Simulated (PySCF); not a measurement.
**C6H12FNSi (SMILES CN1CCC(C[SiH3])=C1F): density, localisation and related maps**

```csv
atom,x (Å),y (Å),z (Å)
C,-2.8773,0.7891,0.5806
N,-1.5886,0.1419,0.5650
C,-1.4981,-1.1487,-0.1117
C,-0.0333,-1.2695,-0.5708
C,0.4697,0.1502,-0.4723
C,1.8242,0.5764,-0.9038
Si,3.1731,0.0501,0.3444
C,-0.4665,0.8579,0.1557
F,-0.4111,2.1623,0.4778
H,-3.2875,0.9343,-0.4294
H,-2.7789,1.7590,1.0646
H,-3.5710,0.1755,1.1552
H,-1.7919,-1.9435,0.5771
H,-2.1808,-1.1716,-0.9739
H,0.0525,-1.6693,-1.5826
H,0.5377,-1.9218,0.0947
H,2.0424,0.1465,-1.8833
H,1.8406,1.6617,-1.0125
H,4.4709,0.5069,-0.1569
H,3.1849,-1.4113,0.4541
H,2.8803,0.6408,1.6484
```

Geometry: GFN2-xTB.

All numbers below come from PBE0/pcSseg-1, SCF density, gas phase, non-relativistic in PySCF 2.14.0.

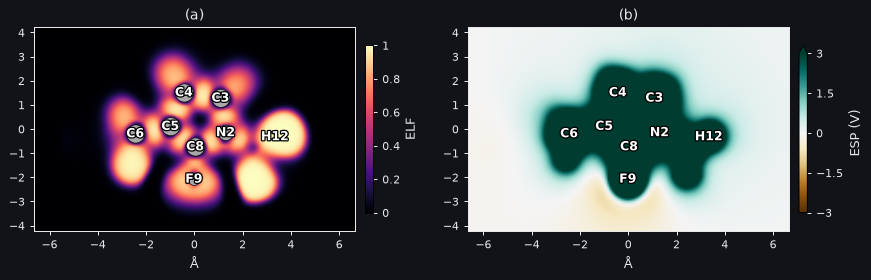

Figure 1. (a) electron localisation function; (b) electrostatic potential on the plane of atoms C6, C5 and C8. Grey discs cover the atomic cores in the ELF map.

> What does the map show?

The section cuts through N, C, F and H sites.
C–C (1.33 Å): the ELF peaks at about 0.90 between the atoms; a short, multiple covalent bond.
C–F (1.34 Å): the ELF peaks at about 0.85 between the atoms: a polar covalent bond.
C–N (1.39 Å): the ELF peaks at about 0.95 between the atoms: a covalent bond.
C–N (1.46 Å): the ELF peaks at about 0.95 between the atoms: a covalent bond.
C–C (1.48 Å): the ELF peaks at about 0.95 between the atoms; a shared electron pair.
The ELF also peaks beside F9, away from the bonds: lone-pair regions.
In this plane, outside the dense part of the molecule, the potential is most negative (−0.8 V) near F9.

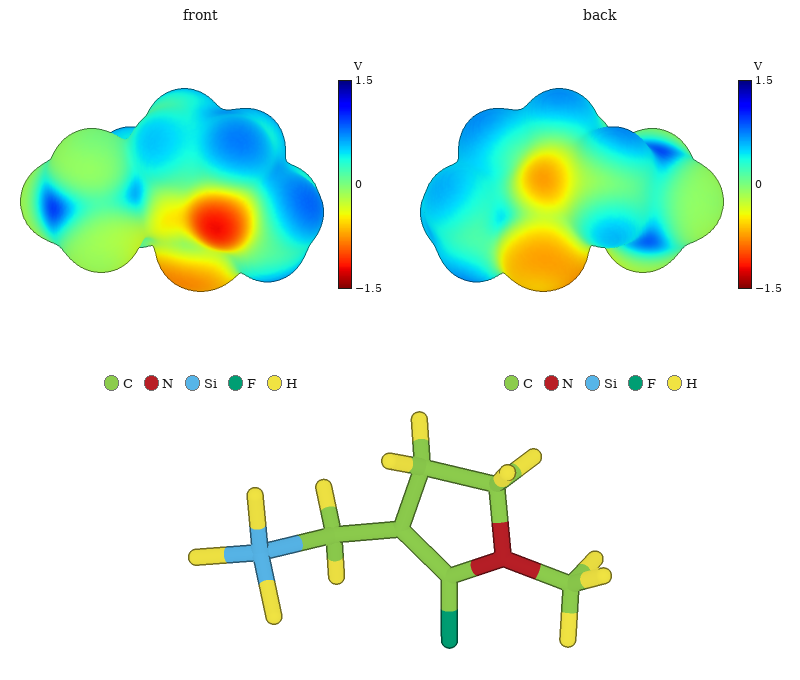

Figure 2. The molecular electrostatic potential painted on the density surface at 0.002 e/bohr³, seen from the front and from behind; the colour scale runs from red (negative) to blue (positive). The bare structure is drawn below in the same view.

> Which sites attract a positive test charge, and which a negative one?

A positive charge is drawn to the negative regions and a negative charge to the positive ones. The most negative region (about −1.1 V) lies over N2, the most positive (about +0.9 V) over Si7 and H12. N2 is a likely acceptor of a hydrogen bond.

> What dipole moment does the calculation give?

Its dipole moment is 1.97 D.

Time and hardware: the PBE0/pcSseg-1 NMR shielding run behind this (21 atoms in its input) took 58 s of wall time on one thread of Arm Neoverse V1, with a peak memory of 0.98 GiB. The host was shared with other jobs.
